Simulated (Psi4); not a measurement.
# Energy and gradient calculation, with input and output: CO (part 2 of 2)

Continued. System: CO. Method: QCISD/Sadlej-LPol-ds, RHF (Psi4 1.11). The geometry comes from this level: PBE0-D4/def2-TZVP.

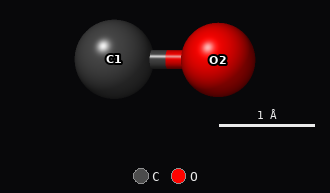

Fig. 1: The structure as given in the input (ball-and-stick view, seen at a tilt; atoms are numbered from 1 in the order of the input).

## Log, continued
```
Computation Completed

Properties will be evaluated at   0.000000,   0.000000,   0.000000 [a0]

Properties computed using the SCF density matrix

 Multipole Moments:

 ------------------------------------------------------------------------------------
     Multipole            Electronic (a.u.)      Nuclear  (a.u.)        Total (a.u.)
 ------------------------------------------------------------------------------------

 L = 1.  Multiply by 2.5417464519 to convert [e a0] to [Debye]
 Dipole X            :          0.0000000            0.0000000            0.0000000
 Dipole Y            :          0.0000000            0.0000000            0.0000000
 Dipole Z            :         -0.0959277            0.0023158           -0.0936120
 Magnitude           :                                                    0.0936120

 ------------------------------------------------------------------------------------

	total time  =         11 seconds =       0.18 minutes
 MINTS: Wrapper to libmints.

   Calculation information:
      Number of threads:                 1
      Number of atoms:                   2
      Number of AO shells:              28
      Number of SO shells:              28
      Number of primitives:            102
      Number of atomic orbitals:        78
      Number of basis functions:        72

      Number of irreps:                  4
      Integral cutoff                 1.00e-12
      Number of functions per irrep: [  34    6   16   16 ]

 OEINTS: Overlap, kinetic, potential, dipole, and quadrupole integrals
         stored in file 35.

      Computing two-electron integrals...done
      Computed 768222 non-zero two-electron integrals.
        Stored in file 33.

  ==> MP4(SDQ) <==

        1st-order doubles amplitudes...............done.
        MP2 energy.................................done.
        MP3 energy.................................done.
        2nd-order singles and doubles amplitudes...done.
        MP4(SD)....................................done.
        MP4(Q).....................................done.

  Begin singles and doubles quadratic ci iterations

   Iter  DIIS          Energy       d(Energy)          |d(T)|     time
      0   0 1   -0.3769760628   -0.3769760628    0.0233262150        0
      1   1 1   -0.3757454647    0.0012305981    0.0115568042        0
      2   2 1   -0.3772468370   -0.0015013723    0.0052639308        0
      3   3 1   -0.3778911116   -0.0006442746    0.0026389788        0
      4   4 1   -0.3778011664    0.0000899452    0.0003434291        0
      5   5 1   -0.3778144415   -0.0000132751    0.0001355957        1
      6   6 1   -0.3778165012   -0.0000020597    0.0000250074        0
      7   7 1   -0.3778159730    0.0000005282    0.0000059106        0
      8   8 1   -0.3778159368    0.0000000362    0.0000016308        0
      9   8 2   -0.3778159373   -0.0000000005    0.0000004811        0
     10   8 3   -0.3778159146    0.0000000227    0.0000001558        0
     11   8 4   -0.3778159217   -0.0000000071    0.0000000525        1

  QCISD iterations converged!

        T1 diagnostic:                         0.016768484133
        D1 diagnostic:                         0.041491404498

        OS MP2 correlation energy:            -0.279367530940
        SS MP2 correlation energy:            -0.091745020258
        MP2 correlation energy:               -0.371112551197
      * MP2 total energy:                   -113.157584145109

        OS MP2.5 correlation energy:          -0.283560853325
        SS MP2.5 correlation energy:          -0.085880398338
        MP2.5 correlation energy:             -0.369441251663
      * MP2.5 total energy:                 -113.155912845574

        OS MP3 correlation energy:            -0.287754175711
        SS MP3 correlation energy:            -0.080015776418
        MP3 correlation energy:               -0.367769952129
      * MP3 total energy:                   -113.154241546040

        OS MP4(SDQ) correlation energy:       -0.297346032046
        SS MP4(SDQ) correlation energy:       -0.076544358832
        MP4(SDQ) correlation energy:          -0.378283034737
      * MP4(SDQ) total energy:              -113.164754628649

        OS QCISD correlation energy:          -0.298301093775
        SS QCISD correlation energy:          -0.079514827912
        QCISD correlation energy:             -0.377815921687
      * QCISD total energy:                 -113.164287515598

  Total time for QCISD iterations:       1.34 s (user)
                                         0.75 s (system)
                                            2 s (total)

  Time per iteration:                    0.11 s (user)
                                         0.06 s (system)
                                         0.18 s (total)

	total time  =          3 seconds =       0.05 minutes

    Psi4 run time: 0:00:22.60

    -----------------------------------------------------------------------
                               Psi4 1.11 release

    h
    h
    h

    -----------------------------------------------------------------------

    Memory:     1.5 GiB
    Threads:    1
                ecpint, einsums, f̶o̶r̶t̶e̶, gauxc, gcp, g̶d̶m̶a̶, geometric, g̶p̶u̶_̶d̶f̶c̶c̶,
                i̶n̶t̶e̶g̶r̶a̶t̶o̶r̶x̶x̶, i̶p̶i̶, libefp, m̶d̶i̶, m̶p̶2̶d̶, m̶r̶c̶c̶, ooo,
                o̶p̶e̶n̶f̶e̶r̶m̶i̶o̶n̶p̶s̶i̶4̶, pcmsolver, p̶s̶i̶4̶f̶o̶c̶k̶c̶i̶, p̶s̶i̶x̶a̶s̶,
                p̶y̶e̶i̶n̶s̶u̶m̶s̶, r̶e̶s̶p̶, s̶i̶m̶i̶n̶t̶, s̶n̶s̶m̶p̶2̶,
                v̶2̶r̶d̶m̶_̶c̶a̶s̶s̶c̶f̶

  ==> Geometry <==

    Molecular point group: c2v
    Full point group: C_inf_v

    Geometry (in Bohr), charge = 0, multiplicity = 1:

       Center              X                  Y                   Z               Mass
    ------------   -----------------  -----------------  -----------------  -----------------
         C            0.000000000000     0.000000000000    -1.211765401442    12.000000000000
         O            0.000000000000     0.000000000000     0.909113000173    15.994914619570

  Running in c2v symmetry.

  Rotational constants: A = ************  B =      1.95199  C =      1.95199 [cm^-1]
  Rotational constants: A = ************  B =  58519.33336  C =  58519.33336 [MHz]
  Nuclear repulsion =   22.632132027679923

  Charge       = 0
  Multiplicity = 1
  Electrons    = 14
  Nalpha       = 7
  Nbeta        = 7

  ==> DiskJK: Disk-Based J/K Matrices <==

    J tasked:                  Yes
    K tasked:                  Yes
    wK tasked:                  No
    Memory [MiB]:             1144
    Schwarz Cutoff:          1E-12

  Minimum eigenvalue in the overlap matrix is 5.8177187520E-05.
  Reciprocal condition number of the overlap matrix is 9.7724946877E-06.
    Using symmetric orthogonalization.

  ==> Iterations <==

                        Total Energy        Delta E     RMS |[F,P]|

   @RHF iter SAD:  -111.89402342939701   -1.11894e+02   0.00000e+00
   @RHF iter   1:  -112.76022408816368   -8.66201e-01   6.82736e-03 DIIS/ADIIS
   @RHF iter   2:  -112.76935238891166   -9.12830e-03   5.56883e-03 DIIS/ADIIS
   @RHF iter   3:  -112.78653876420066   -1.71864e-02   4.17463e-04 SOSCF, nmicro=5
   @RHF iter   4:  -112.78668071754983   -1.41953e-04   9.61506e-07 SOSCF, nmicro=5
   @RHF iter   5:  -112.78668071846415   -9.14326e-10   8.16530e-09 SOSCF, nmicro=5
   @RHF iter   6:  -112.78668071846417   -1.42109e-14   9.33887e-11 SOSCF, nmicro=conv
  Energy and wave function converged.

  ==> Post-Iterations <==

    Orbital Energies [Eh]
    ---------------------

    Doubly Occupied:

       1A1   -20.666402     2A1   -11.358955     3A1    -1.528166
       4A1    -0.806775     1B2    -0.642777     1B1    -0.642777
       5A1    -0.554828

    Virtual:

       6A1     0.052138     2B2     0.054070     2B1     0.054070
       7A1     0.062676     3B2     0.127191     3B1     0.127191
       8A1     0.146296     4B2     0.157157     4B1     0.157157
       1A2     0.219137     9A1     0.219137    10A1     0.231430
      11A1     0.237634     5B1     0.291814     5B2     0.291814
       6B2     0.314767     6B1     0.314767    12A1     0.315794
      13A1     0.450296     2A2     0.450296    14A1     0.470162
       7B2     0.527777     7B1     0.527777    15A1     0.604186
      16A1     0.669664     8B2     0.719967     8B1     0.719967
       3A2     0.733121    17A1     0.733121    18A1     0.769504
       9B1     0.825839     9B2     0.825839    19A1     0.962089
      10B2     1.073007    10B1     1.073007    20A1     1.208280
      21A1     1.299090    22A1     1.351399     4A2     1.351399
      11B1     1.590248    11B2     1.590248    23A1     1.645129
      12B2     1.944056    12B1     1.944056    24A1     2.182673
      25A1     2.426416    13B1     2.491919    13B2     2.491919
       5A2     2.516231    26A1     2.516231    27A1     2.608891
      14B1     3.075170    14B2     3.075170    28A1     3.823528
      29A1     4.077693    30A1     4.274214     6A2     4.274214
      15B2     4.995907    15B1     4.995907    31A1     5.235778
      16B2     5.772242    16B1     5.772242    32A1     6.645662
      33A1    22.529745    34A1    43.389906

    Final Occupation by Irrep:
             A1    A2    B1    B2
    DOCC [     5,    0,    1,    1 ]
    NA   [     5,    0,    1,    1 ]
    NB   [     5,    0,    1,    1 ]

  @RHF Final Energy:  -112.78668071846417

   => Energetics <=

    Nuclear Repulsion Energy =             22.6321320276799227
    One-Electron Energy =                -198.4362663064416097
    Two-Electron Energy =                  63.0174535602975325
    Total Energy =                       -112.7866807184641686

Computation Completed

Properties will be evaluated at   0.000000,   0.000000,   0.000000 [a0]

Properties computed using the SCF density matrix

 Multipole Moments:

 ------------------------------------------------------------------------------------
     Multipole            Electronic (a.u.)      Nuclear  (a.u.)        Total (a.u.)
 ------------------------------------------------------------------------------------

 L = 1.  Multiply by 2.5417464519 to convert [e a0] to [Debye]
 Dipole X            :          0.0000000            0.0000000            0.0000000
 Dipole Y            :          0.0000000            0.0000000            0.0000000
 Dipole Z            :         -0.0920163            0.0023116           -0.0897047
 Magnitude           :                                                    0.0897047

 ------------------------------------------------------------------------------------

	total time  =         10 seconds =       0.17 minutes
 MINTS: Wrapper to libmints.

   Calculation information:
      Number of threads:                 1
      Number of atoms:                   2
      Number of AO shells:              28
      Number of SO shells:              28
      Number of primitives:            102
      Number of atomic orbitals:        78
      Number of basis functions:        72

      Number of irreps:                  4
      Integral cutoff                 1.00e-12
      Number of functions per irrep: [  34    6   16   16 ]

 OEINTS: Overlap, kinetic, potential, dipole, and quadrupole integrals
         stored in file 35.

      Computing two-electron integrals...done
      Computed 768222 non-zero two-electron integrals.
        Stored in file 33.

        ==> Transform all two-electron integrals <==

	Presorting SO-basis two-electron integrals.
	Sorting File: SO Ints (nn|nn) nbuckets = 1
	Constructing frozen core operators
	Starting first half-transformation.
	Sorting half-transformed integrals.
	First half integral transformation complete.
	Starting second half-transformation.
	Two-electron integral transformation complete.

	total time  =          0 seconds =       0.00 minutes

        **********************************************************
        *                                                        *
        *                   CCSD Integral Sort                   *
        *                                                        *
        **********************************************************

        CC integral sort will use                    210.62 mb

        Number of (ab|cd) temporary files:                2
        Number of (ab|ci) temporary files:                3
        Starting temporary file number:                 270

        Initial sort........done.

        Sort (IJ|KL)........done.
        Sort (IJ|KA) 1/2....done.
        Sort (IJ|KA) 2/2....done.
        Sort (IA|JB)........done.
        Sort (IJ|AB)........done.
        Sort (IA|BC) 1/3....done.
        Sort (IA|BC) 2/3....done.
        Sort (IA|BC) 3/3....done.
        Sort (AB|CD) 1/2....done.
        Sort (AB|CD) 2/2....done.

	total time  =          1 seconds =       0.02 minutes

        *****************************************************
        *                                                   *
        *                       QCISD                       *
        *                                                   *
        *****************************************************

  ==> MP4(SDQ) <==

        1st-order doubles amplitudes...............done.
        MP2 energy.................................done.
        MP3 energy.................................done.
        2nd-order singles and doubles amplitudes...done.
        MP4(SD)....................................done.
        MP4(Q).....................................done.

  Begin singles and doubles quadratic ci iterations

   Iter  DIIS          Energy       d(Energy)          |d(T)|     time
      0   0 1   -0.3766939432   -0.3766939432    0.0231265676        0
      1   1 1   -0.3755012704    0.0011926728    0.0114205437        0
      2   2 1   -0.3769854569   -0.0014841865    0.0051949926        0
      3   3 1   -0.3776197098   -0.0006342529    0.0026099272        1
      4   4 1   -0.3775311301    0.0000885797    0.0003395468        0
      5   5 1   -0.3775442962   -0.0000131661    0.0001335279        0
      6   6 1   -0.3775463255   -0.0000020293    0.0000247311        0
      7   7 1   -0.3775458061    0.0000005195    0.0000058296        0
      8   8 1   -0.3775457705    0.0000000355    0.0000016137        1
      9   8 2   -0.3775457709   -0.0000000004    0.0000004752        0
     10   8 3   -0.3775457486    0.0000000223    0.0000001537        0
     11   8 4   -0.3775457556   -0.0000000070    0.0000000517        0

  QCISD iterations converged!

        T1 diagnostic:                         0.016662051603
        D1 diagnostic:                         0.041206154143

        OS MP2 correlation energy:            -0.279135089303
        SS MP2 correlation energy:            -0.091648029575
        MP2 correlation energy:               -0.370783118878
      * MP2 total energy:                   -113.157463837342

        OS MP2.5 correlation energy:          -0.283368671347
        SS MP2.5 correlation energy:          -0.085819102641
        MP2.5 correlation energy:             -0.369187773988
      * MP2.5 total energy:                 -113.155868492452

        OS MP3 correlation energy:            -0.287602253390
        SS MP3 correlation energy:            -0.079990175707
        MP3 correlation energy:               -0.367592429098
      * MP3 total energy:                   -113.154273147562

        OS MP4(SDQ) correlation energy:       -0.297117669630
        SS MP4(SDQ) correlation energy:       -0.076499822140
        MP4(SDQ) correlation energy:          -0.377997814307
      * MP4(SDQ) total energy:              -113.164678532771

        OS QCISD correlation energy:          -0.298076273268
        SS QCISD correlation energy:          -0.079469482327
        QCISD correlation energy:             -0.377545755595
      * QCISD total energy:                 -113.164226474059

  Total time for QCISD iterations:       1.32 s (user)
                                         0.90 s (system)
                                            2 s (total)

  Time per iteration:                    0.11 s (user)
                                         0.07 s (system)
                                         0.18 s (total)

	total time  =          2 seconds =       0.03 minutes

    Psi4 run time: 0:00:20.51

  //>>>>>>>>>>>>>>>>>>>>>>>>>>>>>>>>>>>//
  //      FiniteDifference Results     //
  //<<<<<<<<<<<<<<<<<<<<<<<<<<<<<<<<<<<//

  Computing gradient from energies.
    Using 3-point formula.
    Energy without displacement: -113.1642593424
    Check energies below for precision!
    Forces are for mass-weighted, symmetry-adapted cartesians [a0].

     Coord      Energy(-1)        Energy(+1)            Force
        0   -113.1642875156   -113.1642264741      0.0061041539
         -------------------------------------------------------------

  Variable Map:
  ----------------------------------------------------------------------------
  "CC D1 DIAGNOSTIC"                       =>       0.041348547074
  "CC T1 DIAGNOSTIC"                       =>       0.016715174683
  "CURRENT CORRELATION ENERGY"             =>      -0.377680772244
  "CURRENT ENERGY"                         =>    -113.164259342379
  "CURRENT REFERENCE ENERGY"               =>    -112.786578570135
  "DD SOLVATION ENERGY"                    =>       0.000000000000
  "FINDIF NUMBER"                          =>       3.000000000000
  "HF KINETIC ENERGY"                      =>     112.668349833305
  "HF POTENTIAL ENERGY"                    =>    -225.454928403440
  "HF TOTAL ENERGY"                        =>    -112.786578570135
  "HF VIRIAL RATIO"                        =>       2.001049351810
  "MP2 CORRELATION ENERGY"                 =>      -0.370947744466
  "MP2 DOUBLES ENERGY"                     =>      -0.370947744466
  "MP2 OPPOSITE-SPIN CORRELATION ENERGY"   =>      -0.279251257808
  "MP2 SAME-SPIN CORRELATION ENERGY"       =>      -0.091696486659
  "MP2 SINGLES ENERGY"                     =>       0.000000000000
  "MP2 TOTAL ENERGY"                       =>    -113.157526314601
  "MP2.5 CORRELATION ENERGY"               =>      -0.369314482662
  "MP2.5 DOUBLES ENERGY"                   =>      -0.369314482662
  "MP2.5 OPPOSITE-SPIN CORRELATION ENERGY" =>      -0.283464747767
  "MP2.5 SAME-SPIN CORRELATION ENERGY"     =>      -0.085849734896
  "MP2.5 SINGLES ENERGY"                   =>       0.000000000000
  "MP2.5 TOTAL ENERGY"                     =>    -113.155893052798
  "MP3 CORRELATION ENERGY"                 =>      -0.367681220859
  "MP3 DOUBLES ENERGY"                     =>      -0.367681220859
  "MP3 OPPOSITE-SPIN CORRELATION ENERGY"   =>      -0.287678237726
  "MP3 SAME-SPIN CORRELATION ENERGY"       =>      -0.080002983133
  "MP3 SINGLES ENERGY"                     =>       0.000000000000
  "MP3 TOTAL ENERGY"                       =>    -113.154259790994
  "MP4(SDQ) CORRELATION ENERGY"            =>      -0.378140327173
  "MP4(SDQ) TOTAL ENERGY"                  =>    -113.164718897308
  "NUCLEAR REPULSION ENERGY"               =>      22.611773477417
  "ONE-ELECTRON ENERGY"                    =>    -198.397473804421
  "PCM POLARIZATION ENERGY"                =>       0.000000000000
  "PE ENERGY"                              =>       0.000000000000
  "QCISD CORRELATION ENERGY"               =>      -0.377680772244
  "QCISD OPPOSITE-SPIN CORRELATION ENERGY" =>      -0.298188641398
  "QCISD SAME-SPIN CORRELATION ENERGY"     =>      -0.079492130846
  "QCISD TOTAL ENERGY"                     =>    -113.164259342379
  "SCF ITERATION ENERGY"                   =>    -112.786578570135
  "SCF ITERATIONS"                         =>       6.000000000000
  "SCF TOTAL ENERGY"                       =>    -112.786578570135
  "TWO-ELECTRON ENERGY"                    =>      62.999121756869

  Array Variable Map:
  ----------------------------------------------------------------------------
  "CURRENT DIPOLE"                         =>       0.000000000000 ... -0.091657643885 1 by 3
  "CURRENT GRADIENT"                       =>       0.000000000000 ... -0.015983338238 2 by 3
  "QCISD TOTAL GRADIENT"                   =>       0.000000000000 ... -0.015983338238 2 by 3
  "SCF DIPOLE"                             =>       0.000000000000 ... -0.091657643885 1 by 3
  "SCF TOTAL ENERGIES"                     =>    -111.891859482822 ... -112.786578570135 1 by 7

    Psi4 run time: 0:01:25.12

[set-up sections that repeat, and orbital energies of the middle runs, are left out above]
```

This output came from the following input.

## Input file (input.in)
```
memory 1600 MB

molecule m {
  0 1
  C
  O 1 R2

  R2 = 1.123331
}

set globals {
  reference rhf
  scf_type pk
  d_convergence 1e-07
  qc_module fnocc
  soscf true
  maxiter 50
}

e_tot, wfn = gradient("qcisd/Sadlej-LPol-ds", return_wfn=True)
print_variables()
```

Launch command:
```bash
psi4 -i input.in -o input.out -n 1
```

## Results in brief

```csv
quantity,value
outcome,converged
total energy,−113.164259 hartree
SCF energy,−112.786579 hartree
MP2 energy,−113.157526 hartree
correlation energy,−0.377681 hartree
basis functions,72
largest force,0.822 eV/Å
T1 diagnostic,0.017
hardware,"1 thread of Intel Xeon @ 2.50GHz (Skylake/Cascade Lake), 12 GiB of memory available, shared host"
wall time,87 s
peak memory,0.36 GiB
```

Settings noted for this run: d_convergence set to 1e-07; qc_module set to fnocc; soscf set to true.
